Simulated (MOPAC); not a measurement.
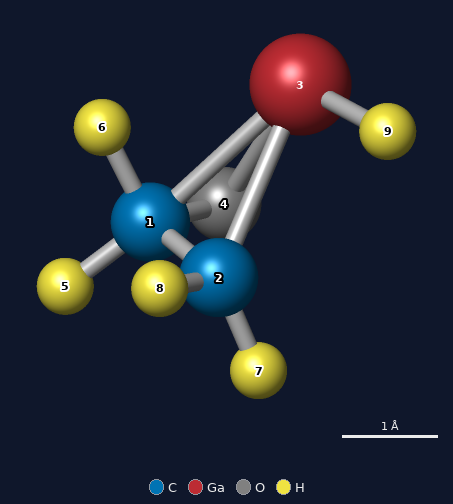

**Figure 1.** The structure as given in the input (ball-and-stick view, seen at a tilt; atoms are numbered from 1 in the order of the input). Sticks mark near contacts. Bond lengths as drawn: C–C 1.44 Å, C–Ga 2.22 to 2.27 Å, C–H 1.06 to 1.16 Å, C–O 1.39 Å, Ga–H 1.63 Å and Ga–O 2.26 Å.

Geometry relaxation of C$_{2}$H$_{5}$GaO

- system: C$_{2}$H$_{5}$GaO
- method: PM3, closed shell, COSMO solvent dmso (MOPAC 23.2.5)

The run did not end well. The atoms were displaced at random from an optimised geometry.

## Input file (c2h5gao.mop)
```
EPS=46.8 CYCLES=200 EF PM3 AUX(PRECISION=6) T=10M THREADS=1
job C2H5GaO

C    0.000000  1    0.000000  1    0.000000  1     0   0   0
C    1.444881  1    0.000000  1    0.000000  1     1   0   0
Ga   2.217608  1   73.241971  1    0.000000  1     1   2   0
O    1.385874  1  113.792583  1   63.178207  1     1   2   3
H    1.156023  1  109.452872  1  184.869603  1     1   2   3
H    1.156778  1  111.618842  1  298.368002  1     1   2   3
H    1.097517  1  111.604621  1  237.579598  1     2   1   3
H    1.060455  1  111.723543  1  115.803375  1     2   1   3
H    1.625976  1  113.713402  1  359.918406  1     3   1   2
```

## File mol.xyz
```
9
job C2H5GaO
C     -0.032163     0.696795    -0.448396
C      0.183099    -0.724705    -0.304587
Ga    -0.341606     0.216796     1.694413
O      0.873540     1.473563     0.256573
H      0.027696     0.984063    -1.566557
H     -1.111201     0.995970    -0.158038
H      1.183354    -1.018680    -0.647532
H     -0.537271    -1.287165    -0.842426
H     -0.140731    -1.357623     2.047476
```

Run on 1 thread of Arm Neoverse N1, 90 GiB of memory available, shared host.

Launched with:
```bash
obabel mol.xyz -omopin -xk "EPS=46.8 CYCLES=200 EF PM3 AUX(PRECISION=6) T=10M THREADS=1" -O c2h5gao.mop
mopac c2h5gao.mop
```

## Output
```
MOPAC v23.2.5
PM3 CALCULATION RESULTS

 *  PM3        - The PM3 Hamiltonian to be used
 *  EPS=46.8   - USE COSMO IMPLICIT SOLVATION MODEL
 *  EF         - USE EF ROUTINE FOR MINIMUM SEARCH
 *  THREADS=1  - MULTI-THREADING NOT USED
 *  CYCLES=    - DO A MAXIMUM OF 200 STEPS
 *  AUX        - OUTPUT AUXILIARY INFORMATION
EPS=46.8 CYCLES=200 EF PM3 AUX(PRECISION=6) T=10M THREADS=1
 job C2H5GaO

  ATOM    CHEMICAL      BOND LENGTH      BOND ANGLE     TWIST ANGLE
 NUMBER    SYMBOL       (ANGSTROMS)      (DEGREES)       (DEGREES)
   (I)                     NA:I           NB:NA:I       NC:NB:NA:I       NA    NB    NC
     1       C          0.00000000  *    0.0000000  *    0.0000000  *     0     0     0
     2       C          1.44488100  *    0.0000000  *    0.0000000  *     1     0     0
     3      Ga          2.21760800  *   73.2419710  *    0.0000000  *     1     2     0
     4       O          1.38587400  *  113.7925830  *   63.1782070  *     1     2     3
     5       H          1.15602300  *  109.4528720  * -175.1303970  *     1     2     3
     6       H          1.15677800  *  111.6188420  *  -61.6319980  *     1     2     3
     7       H          1.09751700  *  111.6046210  * -122.4204020  *     2     1     3
     8       H          1.06045500  *  111.7235430  *  115.8033750  *     2     1     3
     9       H          1.62597600  *  113.7134020  *   -0.0815940  *     3     1     2

          CARTESIAN COORDINATES

    NO.       ATOM           X           Y           Z

     1         C          0.0000      0.0000      0.0000
     2         C          1.4449      0.0000      0.0000
     3        Ga          0.6394      2.1234      0.0000
     4         O         -0.5591      0.5722     -1.1317
     5         H         -0.3850     -1.0861      0.0925
     6         H         -0.4262      0.5110      0.9463
     7         H          1.8490     -0.5471     -0.8614
     8         H          1.8374     -0.4288      0.8869
     9         H          2.2534      2.3203      0.0021

           Empirical Formula: C2 H5 O Ga  =     9 atoms

      MOLECULAR POINT GROUP   :   C1

      RHF CALCULATION, NO. OF DOUBLY OCCUPIED LEVELS = 11

          Geometry optimization using EF

          DIAGONAL MATRIX USED AS START HESSIAN
```

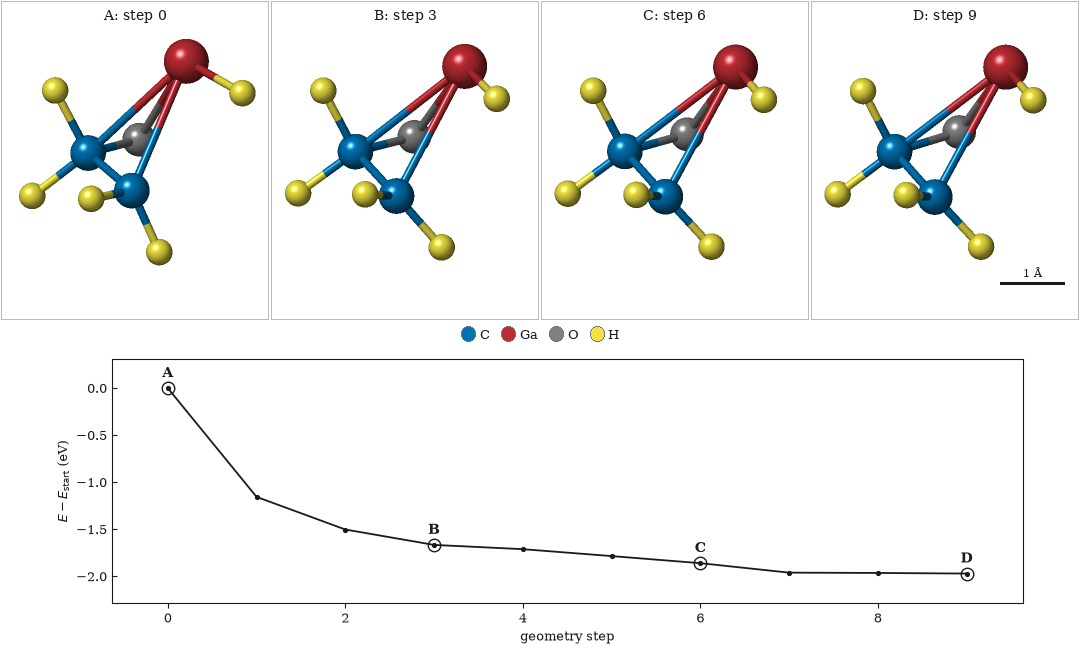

**Figure 2.** Frames of the relaxation (ball-and-stick view, seen at a tilt) above the curves, on which the letters mark them (steps are counted from 0).

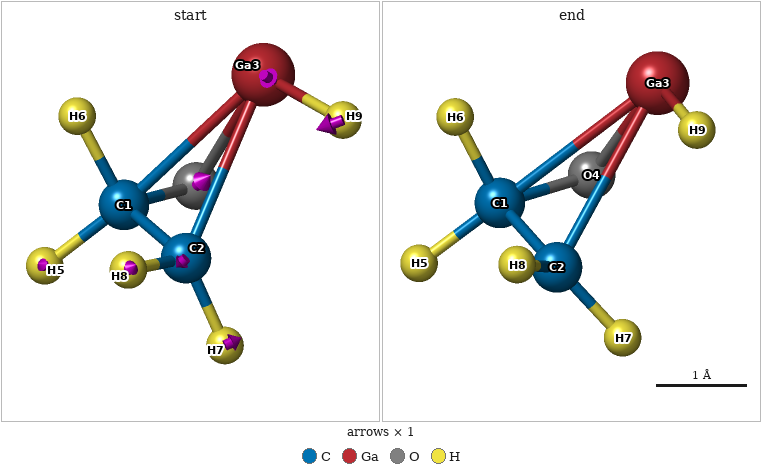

**Figure 3.** Before (left) and after (right) the relaxation, at one scale (ball-and-stick view, seen at a tilt). The pink arrows give the displacements, at true length. The relaxation stopped without meeting its thresholds, so the last structure isn't shown to be converged. After 9 geometry steps the energy has fallen by 1.969 eV. The largest move after the best rigid fit is that of H9, 0.33 Å. By element the largest moves are H 0.33 Å, O 0.28 Å, Ga 0.27 Å, C 0.16 Å. Among the contacts that change: Ga3–O4 2.263 → 1.847 Å, C2–Ga3 2.271 → 2.424 Å, Ga3–H9 1.626 → 1.564 Å, C1–Ga3 2.218 → 2.259 Å. Among the angles that change: Ga3–C2–H7 126.6° → 103.9°, Ga3–C1–O4 73.8° → 54.8°, O4–C1–H5 108.6° → 127.4°. (Atoms are counted from 1 in the order of the input.)

```
 CYCLE:     1 TIME:   0.012 TIME LEFT: 10.00M  GRAD.:   119.230 HEAT: -17.80057
 CYCLE:     2 TIME:   0.008 TIME LEFT: 10.00M  GRAD.:    78.242 HEAT: -44.43993
 CYCLE:     3 TIME:   0.004 TIME LEFT: 10.00M  GRAD.:    64.710 HEAT: -52.42698
 CYCLE:     4 TIME:   0.012 TIME LEFT: 10.00M  GRAD.:    71.829 HEAT: -56.20056
 CYCLE:     5 TIME:   0.020 TIME LEFT: 10.00M  GRAD.:    75.090 HEAT: -57.24381
 CYCLE:     6 TIME:   0.016 TIME LEFT: 10.00M  GRAD.:    77.020 HEAT: -58.93645
 CYCLE:     7 TIME:   0.004 TIME LEFT: 10.00M  GRAD.:    79.636 HEAT: -60.67395
 CYCLE:     8 TIME:   0.008 TIME LEFT: 10.00M  GRAD.:    58.773 HEAT: -62.99143
 CYCLE:     9 TIME:   0.031 TIME LEFT: 10.00M  GRAD.:    56.992 HEAT: -63.07081
 CYCLE:    10 TIME:   0.016 TIME LEFT: 10.00M  GRAD.:    55.906 HEAT: -63.21737

     TRUST RADIUS NOW LESS THAN  0.00010 OPTIMIZATION TERMINATING
      THE GEOMETRY MAY NOT BE COMPLETELY OPTIMIZED
      (TO CONTINUE, ADD 'LET DDMIN=0.0' TO THE KEYWORD LINE)

 -------------------------------------------------------------------------------
 EPS=46.8 CYCLES=200 EF PM3 AUX(PRECISION=6) T=10M THREADS=1
 job C2H5GaO

     GEOMETRY OPTIMISED USING EIGENVECTOR FOLLOWING (EF).
     SCF FIELD WAS ACHIEVED

                              PM3 CALCULATION

          FINAL HEAT OF FORMATION =        -63.21165 KCAL/MOL =    -264.47753 KJ/MOL
          VAN DER WAALS AREA      =        106.10 SQUARE ANGSTROMS

          DIELECTRIC ENERGY       =         -7.55794 EV
          COSMO AREA              =        106.10 SQUARE ANGSTROMS
          COSMO VOLUME            =         94.21 CUBIC ANGSTROMS

          GRADIENT NORM           =         55.90588          =       18.63529 PER ATOM
          IONIZATION POTENTIAL    =         11.371149 EV
          HOMO LUMO ENERGIES (EV) =        -11.371 -3.177
          NO. OF FILLED LEVELS    =         11
          MOLECULAR WEIGHT        =        114.7959         POINT GROUP:  C1

          MOLECULAR DIMENSIONS (Angstroms)

            Atom       Atom       Distance
            H     9    H     5     4.01457
            H     8    O     4     3.20586
            H     6    H     7     2.96171

          SCF CALCULATIONS        =         26

          WALL-CLOCK TIME         =      0.152 SECONDS
          COMPUTATION TIME        =      0.150 SECONDS

       FINAL  POINT  AND  DERIVATIVES

   PARAMETER     ATOM    TYPE            VALUE        GRADIENT
      1          1  C    CARTESIAN X    -0.094887     -0.000000  KCAL/ANGSTROM
      2          1  C    CARTESIAN Y     0.058152      0.000000  KCAL/ANGSTROM
      3          1  C    CARTESIAN Z     0.206442      0.000000  KCAL/ANGSTROM
      4          2  C    BOND            1.466184     -9.903423  KCAL/ANGSTROM
      5          2  C    ANGLE          -3.604395      0.000000  KCAL/RADIAN
      6          2  C    DIHEDRAL       -1.197685      0.000000  KCAL/RADIAN
      7          3 Ga    BOND            2.258538      2.072332  KCAL/ANGSTROM
      8          3 Ga    ANGLE          77.998066    -30.601462  KCAL/RADIAN
      9          3 Ga    DIHEDRAL        4.075359      0.000000  KCAL/RADIAN
     10          4  O    BOND            1.380235     12.216640  KCAL/ANGSTROM
     11          4  O    ANGLE         105.473299     -9.370876  KCAL/RADIAN
     12          4  O    DIHEDRAL       47.892936     26.697680  KCAL/RADIAN
     13          5  H    BOND            1.141065      6.936417  KCAL/ANGSTROM
     14          5  H    ANGLE         100.651622     -8.286891  KCAL/RADIAN
     15          5  H    DIHEDRAL      181.843852     20.011271  KCAL/RADIAN
     16          6  H    BOND            1.135739      8.476109  KCAL/ANGSTROM
     17          6  H    ANGLE         111.708440     -8.510554  KCAL/RADIAN
     18          6  H    DIHEDRAL      289.247735     13.558049  KCAL/RADIAN
     19          7  H    BOND            1.098319      5.569598  KCAL/ANGSTROM
     20          7  H    ANGLE         118.264865     -7.779703  KCAL/RADIAN
     21          7  H    DIHEDRAL      266.747322     -7.556765  KCAL/RADIAN
     22          8  H    BOND            1.093197     -1.477949  KCAL/ANGSTROM
     23          8  H    ANGLE         119.940454     -5.840407  KCAL/RADIAN
     24          8  H    DIHEDRAL      104.468944     -0.203348  KCAL/RADIAN
     25          9  H    BOND            1.564457      2.426096  KCAL/ANGSTROM
     26          9  H    ANGLE         102.073548      4.032094  KCAL/RADIAN
     27          9  H    DIHEDRAL      344.534810      9.184737  KCAL/RADIAN

  ATOM    CHEMICAL      BOND LENGTH      BOND ANGLE     TWIST ANGLE
 NUMBER    SYMBOL       (ANGSTROMS)      (DEGREES)       (DEGREES)
   (I)                     NA:I           NB:NA:I       NC:NB:NA:I       NA    NB    NC
     1       C         -0.09488736  *    0.0581520  *    0.2064417  *     0     0     0
     2       C          1.46618428  *   -3.6043946  *   -1.1976847  *     1     0     0
     3      Ga          2.25853844  *   77.9980655  *    4.0753594  *     1     2     0
     4       O          1.38023480  *  105.4732985  *   47.8929362  *     1     2     3
     5       H          1.14106544  *  100.6516217  * -178.1561482  *     1     2     3
     6       H          1.13573897  *  111.7084401  *  -70.7522652  *     1     2     3
     7       H          1.09831884  *  118.2648648  *  -93.2526783  *     2     1     3
     8       H          1.09319701  *  119.9404538  *  104.4689436  *     2     1     3
     9       H          1.56445697  *  102.0735475  *  -15.4651898  *     3     1     2

                             CARTESIAN COORDINATES

   1    C       -0.094887356     0.058152018     0.206441652
   2    C        1.371296928     0.058152018     0.206441652
   3   Ga        0.374763779     2.267320123     0.206441652
   4    O       -0.463119188     0.950080569    -0.780430619
   5    H       -0.305798320    -1.062671340     0.242523645
   6    H       -0.514978598     0.405998969     1.202648884
   7    H        1.891403827     0.003264310    -0.759363935
   8    H        1.916911216    -0.178536792     1.123700150
   9    H        1.885038491     2.280793959     0.614380824

           Empirical Formula: C2 H5 O Ga  =     9 atoms

      MOLECULAR POINT GROUP   :   C1

                  EIGENVALUES
 -39.52003 -31.14334 -23.17024 -18.61181 -17.90629 -17.05366 -15.76756 -14.95880
 -13.49789 -12.04841 -11.37115  -3.17656  -2.25050  -0.88862  -0.10398   1.27655
   2.19208   2.34228   2.79607   3.04233   4.39702

              NET ATOMIC CHARGES AND DIPOLE CONTRIBUTIONS

  ATOM NO.   TYPE          CHARGE      No. of ELECS.   s-Pop       p-Pop
    1          C           0.050016        3.9500     1.13992     2.81007
    2          C           0.324783        3.6752     1.26714     2.40807
    3         Ga          -0.560340        3.5603     1.15078     2.40956
    4          O          -0.574593        6.5746     1.86031     4.71428
    5          H           0.221195        0.7788     0.77880
    6          H           0.068982        0.9310     0.93102
    7          H           0.120525        0.8795     0.87948
    8          H           0.144031        0.8560     0.85597
    9          H           0.205402        0.7946     0.79460
 DIPOLE           X         Y         Z       TOTAL
 POINT-CHG.     6.171    -7.486     3.570    10.338
 HYBRID        -0.992    -0.099    -0.281     1.035
 SUM            5.180    -7.585     3.289     9.756

          ATOMIC ORBITAL ELECTRON POPULATIONS

     Atom    s        px        py        pz
    1  C   1.13992   0.89747   0.98015   0.93245
    2  C   1.26714   0.98363   0.37849   1.04596
    3 Ga   1.15078   0.50972   0.07111   1.82872
    4  O   1.86031   1.90087   1.34276   1.47065
    5  H   0.77880
    6  H   0.93102
    7  H   0.87948
    8  H   0.85597
    9  H   0.79460

 *                    *
 * JOB ENDED NORMALLY *
 *                    *

 TOTAL JOB TIME:             0.15 SECONDS

 == MOPAC DONE ==
```

## Trajectory as extended XYZ (Å, eV, eV/Å), 10 frames, from step=0 to step=9
```
9
Properties=species:S:1:pos:R:3 step=0 energy=-0.77191
C     0.0000    0.0000    0.0000
C     1.4449    0.0000    0.0000
Ga    0.6394    2.1234    0.0000
O    -0.5591    0.5722   -1.1317
H    -0.3850   -1.0861    0.0925
H    -0.4262    0.5110    0.9463
H     1.8490   -0.5471   -0.8614
H     1.8374   -0.4288    0.8869
H     2.2534    2.3203    0.0021
9
Properties=species:S:1:pos:R:3 step=1 energy=-1.92710
C    -0.0170    0.0220    0.0353
C     1.4305    0.0220    0.0353
Ga    0.5963    2.1734    0.0353
O    -0.5113    0.6081   -1.0778
H    -0.3729   -1.0689    0.1338
H    -0.4423    0.5000    0.9969
H     1.8637   -0.4165   -0.8871
H     1.8599   -0.3507    0.9746
H     2.1852    2.3621    0.1753
9
Properties=species:S:1:pos:R:3 step=2 energy=-2.27345
C    -0.0448    0.0431    0.1061
C     1.4200    0.0431    0.1061
Ga    0.5413    2.2200    0.1061
O    -0.4895    0.6931   -0.9673
H    -0.3380   -1.0581    0.2059
H    -0.4701    0.4687    1.0852
H     1.9011   -0.2033   -0.8683
H     1.9104   -0.2436    1.0690
H     2.0865    2.3320    0.3478
9
Properties=species:S:1:pos:R:3 step=3 energy=-2.43709
C    -0.0681    0.0513    0.1606
C     1.4009    0.0513    0.1606
Ga    0.4763    2.2460    0.1606
O    -0.4821    0.7889   -0.8809
H    -0.3118   -1.0600    0.2409
H    -0.4896    0.4362    1.1517
H     1.9093   -0.0761   -0.8186
H     1.9286   -0.1971    1.1129
H     1.9867    2.3054    0.5022
9
Properties=species:S:1:pos:R:3 step=4 energy=-2.48233
C    -0.0789    0.0511    0.1801
C     1.3903    0.0511    0.1801
Ga    0.4452    2.2515    0.1801
O    -0.4851    0.8274   -0.8536
H    -0.3027   -1.0639    0.2514
H    -0.4991    0.4223    1.1731
H     1.9075   -0.0423   -0.7932
H     1.9295   -0.1866    1.1194
H     1.9425    2.2906    0.5545
9
Properties=species:S:1:pos:R:3 step=5 energy=-2.55573
C    -0.0816    0.0507    0.1847
C     1.3873    0.0507    0.1847
Ga    0.4365    2.2523    0.1847
O    -0.4859    0.8400   -0.8463
H    -0.3011   -1.0652    0.2528
H    -0.5018    0.4188    1.1779
H     1.9061   -0.0358   -0.7867
H     1.9283   -0.1851    1.1192
H     1.9330    2.2859    0.5619
9
Properties=species:S:1:pos:R:3 step=6 energy=-2.63107
C    -0.0865    0.0517    0.1924
C     1.3816    0.0517    0.1924
Ga    0.4173    2.2554    0.1924
O    -0.4825    0.8717   -0.8293
H    -0.3006   -1.0662    0.2525
H    -0.5066    0.4135    1.1862
H     1.9017   -0.0233   -0.7760
H     1.9245   -0.1825    1.1187
H     1.9153    2.2814    0.5805
9
Properties=species:S:1:pos:R:3 step=7 energy=-2.73157
C    -0.0937    0.0577    0.2050
C     1.3719    0.0577    0.2050
Ga    0.3777    2.2661    0.2050
O    -0.4630    0.9463   -0.7855
H    -0.3041   -1.0636    0.2452
H    -0.5138    0.4078    1.2008
H     1.8918    0.0006   -0.7604
H     1.9165   -0.1781    1.1217
H     1.8875    2.2827    0.6093
9
Properties=species:S:1:pos:R:3 step=8 energy=-2.73501
C    -0.0945    0.0580    0.2059
C     1.3715    0.0580    0.2059
Ga    0.3758    2.2669    0.2059
O    -0.4630    0.9489   -0.7822
H    -0.3052   -1.0630    0.2435
H    -0.5146    0.4067    1.2020
H     1.8915    0.0023   -0.7597
H     1.9168   -0.1784    1.1230
H     1.8859    2.2815    0.6126
9
Properties=species:S:1:pos:R:3 step=9 energy=-2.74137
C    -0.0949    0.0582    0.2064
C     1.3713    0.0582    0.2064
Ga    0.3748    2.2673    0.2064
O    -0.4631    0.9501   -0.7804
H    -0.3058   -1.0627    0.2425
H    -0.5150    0.4060    1.2026
H     1.8914    0.0033   -0.7594
H     1.9169   -0.1785    1.1237
H     1.8850    2.2808    0.6144
```

## What the run reported

- outcome: not converged
- heat of formation: −63.21 kcal/mol
- basis functions: 21
- HOMO: −11.37 eV
- LUMO: −3.18 eV
- dipole moment: 9.76 D
- peak memory: 0.12 GiB

## Diagnosis

The run did not converge. Its last values are not results. The record of the run, not the program, notes: gradient norm stays large. Notes on the run: TRUST RADIUS NOW LESS THAN  0.00010 OPTIMIZATION TERMINATING.
